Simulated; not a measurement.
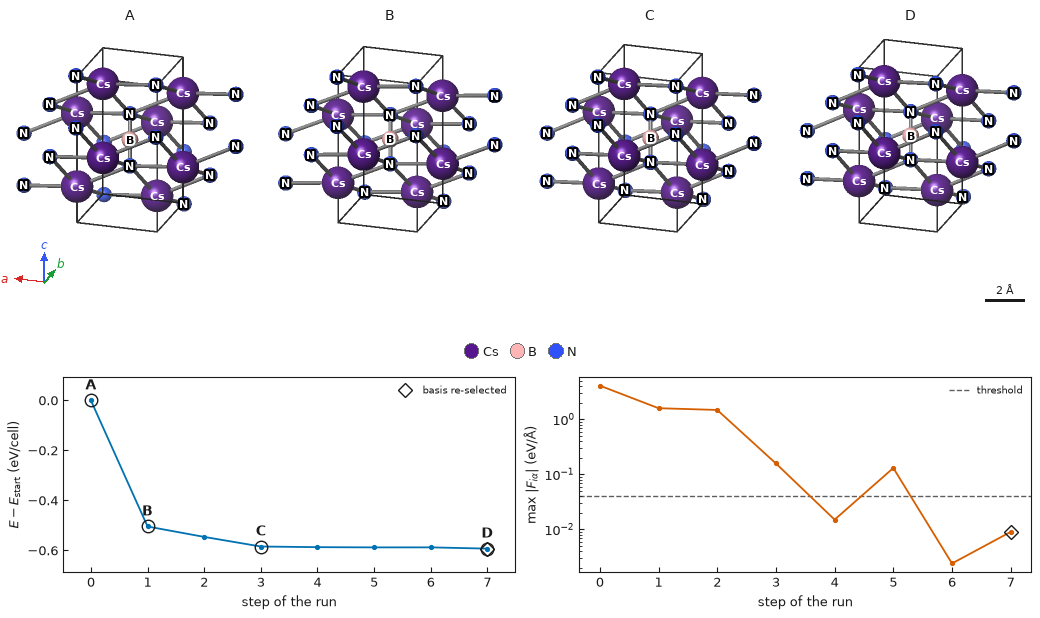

Frames of a relaxation of crystalline Cs$_{2}$BN$_{2}$ (a generated structure, set up in P4/mmm) (coarse preliminary run), marked on the history of the run. The picture is a ball-and-stick view of the cell of the calculation, seen from a free direction.

Theory: DFT PBE, scalar-relativistic, plane waves, PAW. Settings: plane-wave cutoff 420 eV; k-point mesh 4 × 4 × 2; occupations gaussian; smearing width 0.1 eV; collinear spin; cell and atoms relaxed; force threshold 0.04 eV/Å; at most 70 steps.

> Describe the path.

The largest moves relative to the cell, 0.21 Å, are those of N atoms. Largest moves by element: N 0.21 Å, Cs 0.19 Å. B stays in place. Cell: a = b 4.412 → 4.300 Å (−2.5 %), c 8.209 → 8.730 Å (+6.3 %). Volume +1.0 %. Some distances before and after: B–N 1.464 → 1.349 Å, Cs–N 3.180 → 3.114 Å. Bond angles that change, for instance: N–Cs–N 157.7° → 155.2°, Cs–N–Cs 157.7° → 155.2°. The space group stays P4/mmm (No. 123). Over 6 accepted moves (7 points after the start) the energy falls by 0.593 eV per cell of the calculation. The largest force component goes from 4.1 to 0.009 eV/Å. Pressure: −4.58 GPa at the start and 0.04 GPa at the end. At 1 point the geometry stayed and the basis and grid were re-selected for the new cell (energy shift of 5.0 meV per cell of the calculation at most each time). The run took 63 s on 1 thread of Arm Neoverse V1, on a shared host, peak memory 0.44 GiB. Energy changes below include the shifts from bases selected anew. From step 0 to 1: Cs atoms move most (0.20 Å), volume −1.5 %, energy −0.504 eV per cell of the calculation. From step 1 to 3: Cs atoms move most (0.07 Å), volume −0.5 %, energy −80.0 meV per cell of the calculation. From step 3 to 7: Cs atoms move most (0.06 Å), volume +3.1 %, energy −8.5 meV per cell of the calculation.

| step | E − E(0), meV/atom | largest force component, eV/Å | pressure, GPa | volume, Å³/atom | note |
| --- | --- | --- | --- | --- | --- |
| 0 | 0.00 | 4.1060 | -4.58 | 31.966 |  |
| 1 | -100.81 | 1.5968 | -1.19 | 31.472 |  |
| 2 | -109.13 | 1.4833 | 1.13 | 31.577 |  |
| 3 | -116.81 | 0.1579 | -0.08 | 31.309 |  |
| 4 | -117.33 | 0.0150 | 0.12 | 31.561 |  |
| 5 | -117.51 | 0.1306 | 0.19 | 31.964 |  |
| 6 | -117.49 | 0.0024 | 0.00 | 32.289 |  |
| 7 | -118.50 | 0.0090 | 0.04 | 32.289 | same geometry, new basis |

Limits of the set-up: the k-point mesh may be coarse for a cell with partly filled bands.
